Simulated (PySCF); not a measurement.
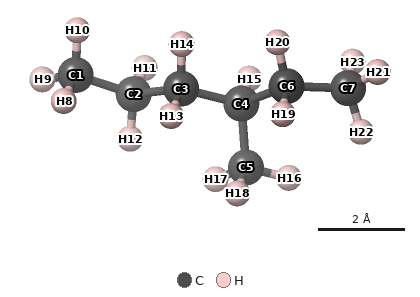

Figure 1. The input geometry (ball-and-stick view, seen at a tilt; atoms are numbered from 1 in the order of the input). Bond lengths as drawn: C–C 1.52 to 1.53 Å and C–H 1.09 to 1.10 Å.

# C7H16: NMR shielding calculation

The run: NMR shielding calculation of C7H16 (3-methylhexane), SMILES CCC[C@H](C)CC. Method and program: GIAO OLYP/ANO-RCC-VDZP NMR shielding, non-relativistic, gas phase (PySCF 2.14.0).

The geometry comes from this level: GFN2-xTB. Figures and captions count atoms from 1; the log counts them from 0 in places.

### Input
```
{"job": {"kind": "nmr", "xc": "OLYP", "basis": "ANO-RCC-VDZP", "pop": true}, "charge": 0, "multiplicity": 1}
C      3.310537     0.080866     0.258033
C      1.943854    -0.592218     0.206820
C      0.820421     0.431082     0.053844
C     -0.587954    -0.177102     0.085071
C     -0.838394    -1.054909    -1.138847
C     -1.629532     0.946108     0.179770
C     -3.037634     0.452956     0.493822
H      3.492173     0.643611    -0.655285
H      4.098196    -0.661619     0.364302
H      3.370443     0.767833     1.099639
H      1.786071    -1.164400     1.124300
H      1.928483    -1.292013    -0.629830
H      0.953950     0.976950    -0.883279
H      0.905347     1.154431     0.869179
H     -0.672605    -0.798891     0.983926
H     -1.839760    -1.475879    -1.114668
H     -0.134095    -1.881609    -1.174213
H     -0.732645    -0.470549    -2.050742
H     -1.639405     1.504296    -0.759377
H     -1.323547     1.637093     0.969153
H     -3.708702     1.298452     0.629028
H     -3.431248    -0.162922    -0.310137
H     -3.038705    -0.134582     1.409571
```

The first line tells a small driver script what to run in PySCF; the rest is the geometry in Å.

Run on 1 CPU thread, shared host.

Command:
```bash
OMP_NUM_THREADS=1 python <driver script> task.json out
```

### Output
```
coarse grid: 17528 points
cycle   1  E = -276.1920135682  dE =  1.787e-01  |g| = 7.140e-01  |ddm| = 6.151e+00
cycle   2  E = -275.9841349643  dE =  2.079e-01  |g| = 1.118e+00  |ddm| = 2.978e+00
cycle   3  E = -276.3417671100  dE = -3.576e-01  |g| = 6.797e-02  |ddm| = 1.982e+00
cycle   4  E = -276.3426771385  dE = -9.100e-04  |g| = 3.591e-02  |ddm| = 1.121e-01
cycle   5  E = -276.3429811739  dE = -3.040e-04  |g| = 8.897e-03  |ddm| = 4.690e-02
cycle   6  E = -276.3430001631  dE = -1.899e-05  |g| = 1.790e-03  |ddm| = 1.046e-02
cycle   7  E = -276.3430009291  dE = -7.661e-07  |g| = 5.822e-04  |ddm| = 2.513e-03
final grid: 164408 points
cycle   8  E = -276.3214003097  dE = -1.205e-04  |g| = 1.330e-02  |ddm| = 1.027e-01
cycle   9  E = -276.3213382332  dE =  6.208e-05  |g| = 1.994e-02  |ddm| = 4.488e-02
cycle  10  E = -276.3214477864  dE = -1.096e-04  |g| = 1.019e-03  |ddm| = 2.933e-02
cycle  11  E = -276.3214480295  dE = -2.431e-07  |g| = 4.025e-04  |ddm| = 1.591e-03
cycle  12  E = -276.3214480690  dE = -3.957e-08  |g| = 6.381e-05  |ddm| = 4.643e-04
cycle  13  E = -276.3214480700  dE = -9.786e-10  |g| = 2.002e-05  |ddm| = 9.392e-05
```

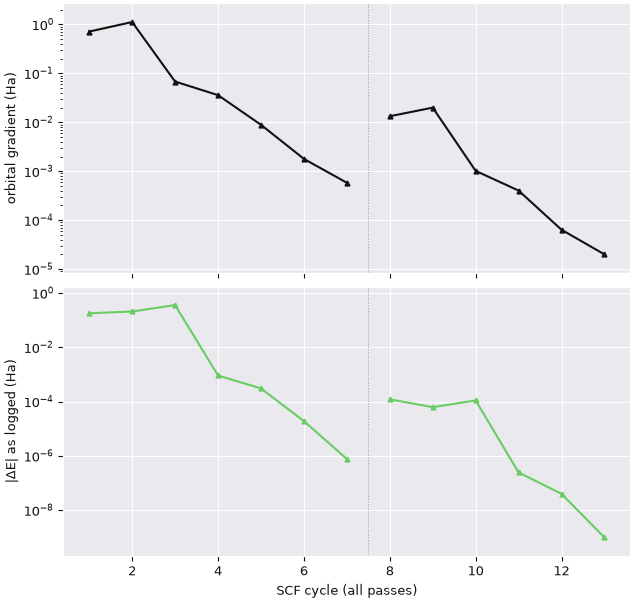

Figure 2. Convergence of the self-consistent field: orbital gradient and size of the energy change against the SCF cycle. The dotted line marks the change from a coarse to the final integration grid. The first 7 cycles use a coarse grid, the final grid takes over at cycle 8, and the field converges after 13 cycles in all.

```
converged SCF energy = -276.3214480700

GIAO shielding tensors (ppm)
atom      isotropic    diamagn.    paramagn.     s11        s22        s33       span
  0 C      168.725     234.654     -65.929    156.518    161.726    187.932     31.414
  1 C      158.122     241.411     -83.289    144.216    162.212    167.938     23.723
  2 C      137.858     242.890    -105.032    114.238    132.536    166.802     52.564
  3 C      142.956     244.488    -101.531    124.650    146.890    157.329     32.679
  4 C      169.213     240.822     -71.609    150.672    167.573    189.394     38.721
  5 C      148.078     241.058     -92.981    132.711    142.325    169.198     36.487
  6 C      171.685     235.788     -64.103    156.983    170.446    187.625     30.642
  7 H       30.973      29.106       1.867     27.120     29.356     36.443      9.323
  8 H       30.449      26.712       3.738     25.939     27.970     37.439     11.500
  9 H       30.939      29.105       1.833     27.116     29.286     36.413      9.298
 10 H       30.582      33.017      -2.435     25.693     31.135     34.917      9.223
 11 H       29.999      33.098      -3.099     24.268     32.032     33.697      9.429
 12 H       30.729      35.169      -4.440     27.189     31.812     33.187      5.998
 13 H       30.387      34.993      -4.606     25.572     32.032     33.559      7.987
 14 H       30.589      35.613      -5.024     27.102     30.428     34.239      7.137
 15 H       30.404      31.845      -1.441     25.296     30.054     35.863     10.567
 16 H       30.495      32.755      -2.260     25.438     30.246     35.801     10.363
 17 H       31.806      32.866      -1.061     28.687     29.324     37.406      8.719
 18 H       30.687      32.863      -2.176     26.802     30.878     34.382      7.580
 19 H       30.243      33.059      -2.816     24.926     31.243     34.561      9.635
 20 H       30.610      27.084       3.526     26.100     28.118     37.613     11.513
 21 H       30.568      29.495       1.072     25.775     30.378     35.550      9.774
 22 H       31.166      29.938       1.228     27.255     29.354     36.890      9.635
```

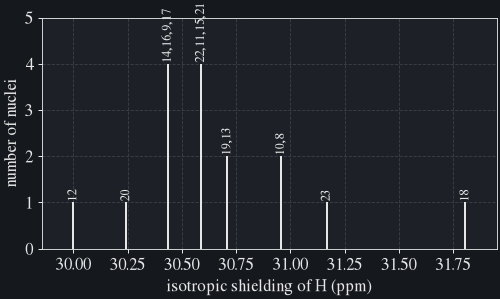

Figure 3. Isotropic shieldings of the hydrogen nuclei in this fixed geometry, labelled by atom number; shielding grows to the right, so chemical shift grows to the left. The least shielded is H12 (30.0 ppm), the most shielded H18 (31.8 ppm).

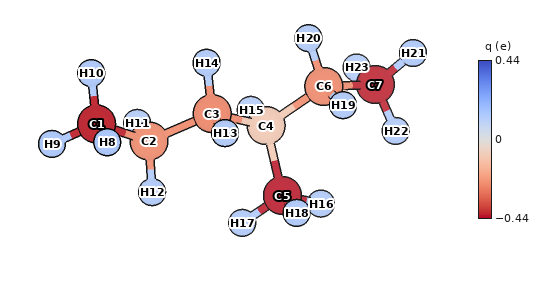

Figure 4. IAO charges, as the colour of each atom (ball-and-stick view, seen at a tilt; atoms are numbered from 1 in the order of the input). By element: C −0.42 to −0.09 and H +0.12 to +0.14 e.

### Summary

- outcome: converged
- total energy: −276.321448 hartree
- HOMO: −6.91 eV
- LUMO: −0.33 eV
- dipole moment: 0.08 D
- isotropic shielding, C: 137.9 to 171.7 ppm
- isotropic shielding, H: 30.0 to 31.8 ppm
- wall time: 7.4 min
- peak memory: 1.1 GiB

Settings chosen away from the usual ones: OLYP/ANO-RCC-VDZP.
